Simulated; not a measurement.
**Geometry relaxation, with input and output: CH₈Cl₂OSi₂ (part 3 of 3)**

The same run, continued: CH₈Cl₂OSi₂; RKS PBE0-D4/def2-TZVP. The geometry is a transition state displaced along its imaginary mode. The reaction was set up to form Si1–O7 and Si2–H6 and to break Si1–Si2 and H6–O7 (atoms counted from 1 in the order of the input); sticks are drawn by distance alone.

## Trajectory as extended XYZ, continued
```
14
Properties=species:S:1:pos:R:3:forces:R:3 step=22 energy=-44002.98910
Si   -0.2102   -0.0919   -1.0940   -0.0571   0.1784  -0.1480
Si    0.8187   -1.6470    0.3309    0.0155   0.0174  -0.0623
Cl    0.0787   -0.6780   -3.0588    0.0591  -0.0057   0.1007
Cl   -2.2795   -0.1287   -0.8491    0.0484  -0.0272   0.0735
C     0.3543    1.6694   -0.9200   -0.0004  -0.0250   0.1047
H    -0.7946   -0.0367    2.7934   -0.0272   0.1139  -0.1630
O    -0.8219    0.4819    1.9813   -0.3284  -0.1817  -0.0160
H     1.6861   -2.5339   -0.4903   -0.0044  -0.0185   0.0025
H     1.6681   -0.9546    1.3336   -0.0113  -0.0008  -0.0106
H    -0.2051   -2.4806    1.0096   -0.0210   0.0047   0.0296
H     1.4204    1.7480   -1.1566   -0.0641  -0.0206   0.0393
H    -0.2002    2.3227   -1.5984    0.0007  -0.0530   0.0132
H     0.1897    1.9936    0.1142    0.0467  -0.0305  -0.1359
H    -1.7044    0.3358    1.6043    0.3434   0.0486   0.1723
14
Properties=species:S:1:pos:R:3:forces:R:3 step=23 energy=-44002.99116
Si   -0.2104   -0.0899   -1.1034    0.0455   0.0603  -0.0030
Si    0.8091   -1.6576    0.3135    0.0078   0.0341  -0.0142
Cl    0.1459   -0.6736   -3.0592   -0.0649   0.0479   0.1081
Cl   -2.2760   -0.1710   -0.8259    0.0747   0.0060  -0.0932
C     0.3427    1.6728   -0.9053   -0.0344  -0.0155   0.0745
H    -0.7697    0.0456    2.8002    0.0083   0.1575  -0.3024
O    -0.8073    0.4706    1.9324   -0.3663  -0.2204   0.2357
H     1.6582   -2.5645   -0.5053   -0.0012  -0.0133   0.0015
H     1.6738   -0.9691    1.3065    0.0062  -0.0114  -0.0098
H    -0.2187   -2.4715    1.0118   -0.0093   0.0085   0.0099
H     1.4105    1.7587   -1.1330   -0.0821  -0.0297   0.0302
H    -0.2107    2.3285   -1.5823    0.0110  -0.0329   0.0139
H     0.1683    1.9856    0.1310    0.0405  -0.0416  -0.1542
H    -1.7157    0.3356    1.6190    0.3643   0.0503   0.1031
14
Properties=species:S:1:pos:R:3:forces:R:3 step=24 energy=-44002.99495
Si   -0.2086   -0.0783   -1.0840    0.0804  -0.0698   0.0092
Si    0.8005   -1.6563    0.3294   -0.0031   0.0169  -0.0272
Cl    0.1623   -0.6530   -3.0364   -0.0304   0.0162   0.0246
Cl   -2.2753   -0.1550   -0.8499    0.0033  -0.0009  -0.0360
C     0.3382    1.6806   -0.8984   -0.0226   0.0153  -0.0106
H    -0.7474    0.0425    2.7765   -0.0055   0.0318  -0.0773
O    -0.7949    0.4334    1.8991   -0.1504  -0.0345   0.0808
H     1.6274   -2.5811   -0.4934   -0.0075  -0.0078   0.0007
H     1.6906   -0.9797    1.3072    0.0093   0.0019   0.0009
H    -0.2278   -2.4540    1.0456   -0.0075   0.0083   0.0041
H     1.3999    1.7718   -1.1441   -0.0441  -0.0104  -0.0164
H    -0.2407    2.3065   -1.5816    0.0521   0.0448   0.0085
H     0.1808    2.0144    0.1288   -0.0201  -0.0183  -0.0184
H    -1.7049    0.3084    1.6011    0.1461   0.0067   0.0573
14
Properties=species:S:1:pos:R:3:forces:R:3 step=25 energy=-44002.99876
Si   -0.2016   -0.0768   -1.1000    0.0044  -0.0145  -0.0261
Si    0.8055   -1.6483    0.3199   -0.0083   0.0011   0.0129
Cl    0.1518   -0.6606   -3.0520    0.0004   0.0126   0.0229
Cl   -2.2680   -0.1491   -0.8631    0.0192  -0.0021   0.0017
C     0.3462    1.6829   -0.9177   -0.0159  -0.0020  -0.0074
H    -0.7648    0.0349    2.8261    0.0062   0.0107  -0.0298
O    -0.8167    0.4296    1.9519   -0.0919  -0.0190   0.0083
H     1.6301   -2.5819   -0.4951   -0.0088   0.0011  -0.0058
H     1.6939   -0.9695    1.2978    0.0089   0.0018  -0.0040
H    -0.2308   -2.4356    1.0363    0.0005   0.0023   0.0019
H     1.4119    1.7664   -1.1463   -0.0218  -0.0040   0.0001
H    -0.2133    2.3161   -1.6104    0.0269   0.0108   0.0129
H     0.1734    2.0181    0.1069   -0.0071  -0.0111  -0.0103
H    -1.7176    0.2737    1.6456    0.0874   0.0122   0.0227
14
Properties=species:S:1:pos:R:3:forces:R:3 step=26 energy=-44002.99947
Si   -0.1996   -0.0787   -1.1066   -0.0071   0.0130   0.0012
Si    0.7994   -1.6466    0.3225    0.0143  -0.0082  -0.0254
Cl    0.1651   -0.6549   -3.0580    0.0005   0.0066   0.0299
Cl   -2.2652   -0.1595   -0.8723    0.0045  -0.0074  -0.0026
C     0.3404    1.6815   -0.9127   -0.0093   0.0038  -0.0267
H    -0.7380    0.0379    2.8140    0.0086   0.0123  -0.0129
O    -0.8194    0.4581    1.9542   -0.0777  -0.0461  -0.0005
H     1.6091   -2.5894   -0.4970   -0.0058  -0.0080   0.0114
H     1.7016   -0.9709    1.2903   -0.0001   0.0009  -0.0040
H    -0.2389   -2.4223    1.0489    0.0009   0.0082   0.0062
H     1.4092    1.7665   -1.1248   -0.0079   0.0008   0.0017
H    -0.2073    2.3174   -1.6122    0.0184   0.0051   0.0108
H     0.1513    2.0131    0.1098   -0.0046  -0.0105  -0.0026
H    -1.7075    0.2478    1.6439    0.0653   0.0296   0.0136
14
Properties=species:S:1:pos:R:3:forces:R:3 step=27 energy=-44003.00006
Si   -0.1987   -0.0776   -1.1077   -0.0056   0.0019  -0.0019
Si    0.8006   -1.6469    0.3196    0.0064  -0.0089  -0.0034
Cl    0.1716   -0.6525   -3.0575    0.0011   0.0033   0.0095
Cl   -2.2641   -0.1645   -0.8760    0.0031  -0.0034  -0.0011
C     0.3378    1.6834   -0.9133   -0.0092   0.0031  -0.0178
H    -0.7387    0.0316    2.8160    0.0078   0.0191  -0.0299
O    -0.8169    0.4526    1.9559   -0.0677  -0.0421   0.0169
H     1.6005   -2.6023   -0.4951   -0.0089   0.0019   0.0047
H     1.7110   -0.9703    1.2792    0.0013  -0.0010  -0.0037
H    -0.2395   -2.4105    1.0568    0.0057   0.0066   0.0028
H     1.4083    1.7681   -1.1162   -0.0025   0.0011   0.0040
H    -0.2030    2.3194   -1.6177    0.0105   0.0002   0.0081
H     0.1398    2.0152    0.1073   -0.0001  -0.0034   0.0029
H    -1.7085    0.2541    1.6485    0.0581   0.0217   0.0090
14
Properties=species:S:1:pos:R:3:forces:R:3 step=28 energy=-44003.00050
Si   -0.1971   -0.0760   -1.1080   -0.0053  -0.0129   0.0052
Si    0.8003   -1.6466    0.3192    0.0014  -0.0175   0.0089
Cl    0.1848   -0.6459   -3.0558    0.0049  -0.0038  -0.0155
Cl   -2.2622   -0.1727   -0.8847   -0.0066  -0.0008   0.0011
C     0.3325    1.6858   -0.9103   -0.0035   0.0086  -0.0123
H    -0.7298    0.0226    2.8070    0.0035   0.0160  -0.0241
O    -0.8159    0.4511    1.9515   -0.0256  -0.0221   0.0229
H     1.5770   -2.6231   -0.4939   -0.0125   0.0135   0.0073
H     1.7316   -0.9715    1.2605   -0.0025  -0.0037  -0.0062
H    -0.2398   -2.3884    1.0795    0.0148   0.0086  -0.0058
H     1.4054    1.7713   -1.0987    0.0049   0.0029   0.0029
H    -0.1988    2.3206   -1.6226    0.0033  -0.0009   0.0042
H     0.1210    2.0184    0.1070    0.0009   0.0038   0.0129
H    -1.7088    0.2545    1.6493    0.0223   0.0083  -0.0015
14
Properties=species:S:1:pos:R:3:forces:R:3 step=29 energy=-44003.00065
Si   -0.1975   -0.0769   -1.1089    0.0006  -0.0140   0.0040
Si    0.8000   -1.6473    0.3186    0.0038  -0.0161   0.0125
Cl    0.1909   -0.6433   -3.0565    0.0025  -0.0021  -0.0123
Cl   -2.2629   -0.1782   -0.8895   -0.0049   0.0018   0.0021
C     0.3296    1.6853   -0.9065   -0.0023   0.0093  -0.0054
H    -0.7325    0.0257    2.8059    0.0019   0.0133  -0.0230
O    -0.8128    0.4521    1.9489   -0.0106  -0.0140   0.0243
H     1.5653   -2.6310   -0.4964   -0.0103   0.0118   0.0071
H     1.7422   -0.9723    1.2494   -0.0041  -0.0039  -0.0082
H    -0.2362   -2.3812    1.0918    0.0127   0.0092  -0.0099
H     1.4035    1.7718   -1.0892    0.0022   0.0005   0.0029
H    -0.1981    2.3215   -1.6203    0.0000  -0.0012   0.0019
H     0.1131    2.0160    0.1105    0.0027   0.0026   0.0064
H    -1.7043    0.2577    1.6421    0.0058   0.0029  -0.0025
14
Properties=species:S:1:pos:R:3:forces:R:3 step=30 energy=-44003.00072
Si   -0.1965   -0.0788   -1.1099   -0.0019   0.0004   0.0058
Si    0.8020   -1.6484    0.3179    0.0010  -0.0108   0.0024
Cl    0.1946   -0.6410   -3.0588   -0.0010  -0.0006  -0.0004
Cl   -2.2620   -0.1817   -0.8905   -0.0024  -0.0015  -0.0045
C     0.3285    1.6840   -0.9030    0.0041   0.0069   0.0015
H    -0.7357    0.0309    2.8033    0.0003   0.0090  -0.0152
O    -0.8171    0.4555    1.9457    0.0034  -0.0070   0.0226
H     1.5556   -2.6384   -0.4996   -0.0037   0.0053   0.0067
H     1.7548   -0.9730    1.2377   -0.0056  -0.0028  -0.0053
H    -0.2311   -2.3739    1.1022    0.0091   0.0065  -0.0069
H     1.4027    1.7720   -1.0834   -0.0011  -0.0007   0.0016
H    -0.1982    2.3222   -1.6156   -0.0023  -0.0025   0.0005
H     0.1105    2.0116    0.1150    0.0022  -0.0014  -0.0034
H    -1.7080    0.2591    1.6391   -0.0022  -0.0007  -0.0053
14
Properties=species:S:1:pos:R:3:forces:R:3 step=31 energy=-44003.00074
Si   -0.1969   -0.0795   -1.1098   -0.0010   0.0055  -0.0090
Si    0.8027   -1.6492    0.3171    0.0017  -0.0034   0.0038
Cl    0.1945   -0.6402   -3.0592    0.0015  -0.0001   0.0028
Cl   -2.2630   -0.1828   -0.8940    0.0031  -0.0011   0.0053
C     0.3281    1.6835   -0.9016    0.0034   0.0022   0.0070
H    -0.7405    0.0325    2.8055   -0.0018   0.0050  -0.0110
O    -0.8176    0.4597    1.9489    0.0058  -0.0053   0.0100
H     1.5531   -2.6418   -0.4995   -0.0023   0.0028   0.0012
H     1.7584   -0.9722    1.2324   -0.0041  -0.0025  -0.0024
H    -0.2290   -2.3714    1.1054    0.0035   0.0030  -0.0021
H     1.4022    1.7718   -1.0827   -0.0023  -0.0021   0.0007
H    -0.1993    2.3225   -1.6127   -0.0028  -0.0026  -0.0004
H     0.1113    2.0098    0.1172    0.0015  -0.0014  -0.0056
H    -1.7038    0.2571    1.6329   -0.0063  -0.0001  -0.0002
14
Properties=species:S:1:pos:R:3:forces:R:3 step=32 energy=-44003.00076
Si   -0.1967   -0.0792   -1.1098    0.0001   0.0007  -0.0024
Si    0.8027   -1.6490    0.3172    0.0009  -0.0010   0.0017
Cl    0.1936   -0.6411   -3.0590   -0.0002   0.0010   0.0021
Cl   -2.2625   -0.1821   -0.8915    0.0009  -0.0003   0.0006
C     0.3289    1.6836   -0.9023    0.0015   0.0019   0.0026
H    -0.7410    0.0322    2.8056    0.0000   0.0030  -0.0060
O    -0.8177    0.4575    1.9482    0.0000  -0.0031   0.0066
H     1.5558   -2.6393   -0.4996   -0.0008   0.0007   0.0005
H     1.7555   -0.9722    1.2351   -0.0012  -0.0011  -0.0009
H    -0.2293   -2.3736    1.1027    0.0012   0.0013  -0.0012
H     1.4026    1.7718   -1.0857   -0.0014  -0.0014   0.0002
H    -0.2002    2.3222   -1.6126   -0.0012  -0.0009   0.0000
H     0.1141    2.0101    0.1168    0.0005  -0.0012  -0.0030
H    -1.7058    0.2590    1.6348   -0.0005   0.0004  -0.0008
14
Properties=species:S:1:pos:R:3:forces:R:3 step=33 energy=-44003.00076
Si   -0.1965   -0.0792   -1.1096    0.0007   0.0009  -0.0009
Si    0.8029   -1.6490    0.3173    0.0002  -0.0007   0.0000
Cl    0.1937   -0.6410   -3.0588   -0.0003   0.0004   0.0010
Cl   -2.2622   -0.1822   -0.8909    0.0001  -0.0004  -0.0001
C     0.3290    1.6836   -0.9024    0.0008   0.0012   0.0014
H    -0.7415    0.0314    2.8052    0.0001   0.0012  -0.0021
O    -0.8180    0.4580    1.9485   -0.0003  -0.0014   0.0027
H     1.5558   -2.6392   -0.4996   -0.0002   0.0000   0.0004
H     1.7557   -0.9727    1.2356   -0.0005  -0.0001  -0.0004
H    -0.2294   -2.3734    1.1024    0.0003   0.0003  -0.0002
H     1.4025    1.7720   -1.0867   -0.0007  -0.0008  -0.0001
H    -0.2009    2.3221   -1.6123   -0.0005  -0.0004   0.0001
H     0.1150    2.0101    0.1168    0.0001  -0.0005  -0.0013
H    -1.7060    0.2595    1.6345    0.0002   0.0003  -0.0005
```

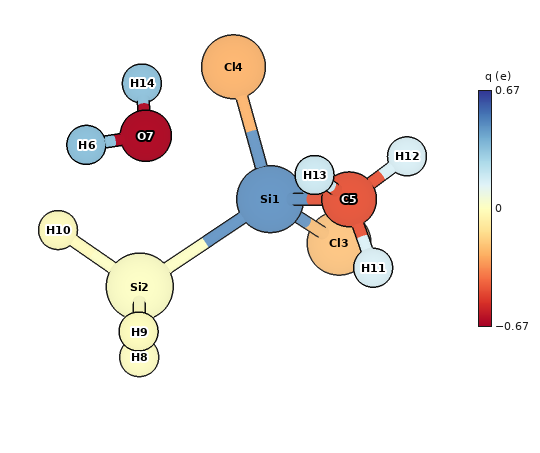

Figure 1. Mulliken charges, as the colour of each atom (ball-and-stick view, seen at a tilt; atoms are numbered from 1 in the order of the input; Mulliken charges depend strongly on the basis). By element: Si +0.01 to +0.47, Cl −0.26 to −0.23, C −0.46, H −0.02 to +0.33 and O −0.64 e.

The run was set up as follows.

## The input
```yaml
crystal:
  periodic: [false, false, false]
  atoms:
    - {symbol: Si, position_ang: [-0.718461, 0.185029, -0.500732]}
    - {symbol: Si, position_ang: [1.113959, -1.388213, 0.571563]}
    - {symbol: Cl, position_ang: [-1.235824, -1.315160, -1.763142]}
    - {symbol: Cl, position_ang: [-2.459235, 1.456945, -0.836280]}
    - {symbol: C, position_ang: [0.553396, 1.480146, -0.869664]}
    - {symbol: H, position_ang: [-0.815690, -0.489575, 1.561956]}
    - {symbol: O, position_ang: [-1.329480, 0.057342, 1.319335]}
    - {symbol: H, position_ang: [1.860721, -1.500120, -0.673030]}
    - {symbol: H, position_ang: [2.122036, -0.904699, 1.585396]}
    - {symbol: H, position_ang: [0.818181, -2.835438, 0.993002]}
    - {symbol: H, position_ang: [1.510100, 1.014903, -1.049452]}
    - {symbol: H, position_ang: [0.258710, 2.073449, -1.748129]}
    - {symbol: H, position_ang: [0.642823, 2.167487, -0.036577]}
    - {symbol: H, position_ang: [-2.321135, -0.002095, 1.445754]}
basis:
  gaussian: {orbitals: def2-TZVP}
hamiltonian: {xc: pbe0, dispersion: d4}
relax: {f_tol: 0.005, max_steps: 200}
```

Command:
```bash
dft run in.yaml --threads 4 --pin off --events-out ev --progress --plain --max-ram 66560MiB --backend cuda --devices 0, --max-vram 37GiB
```

## Summary

```tsv
quantity	value
outcome	converged
total energy	−44003.0008 eV
mean-field energy	−44002.6288 eV
dispersion energy	−0.3720 eV
SCF solution under orbital rotations	stable
largest force (length of the vector) at the end	0.003 eV/Å
dipole moment	2.70 D
hardware	4 CPU threads and a GPU, shared host
wall time	60 s (CPU time 1.7 min)
peak memory	0.94 GiB
```

Hardware used: one NVIDIA H100 GPU, with 4 threads of AMD EPYC 7R13. The machine and GPU were shared, and the program was a development build.
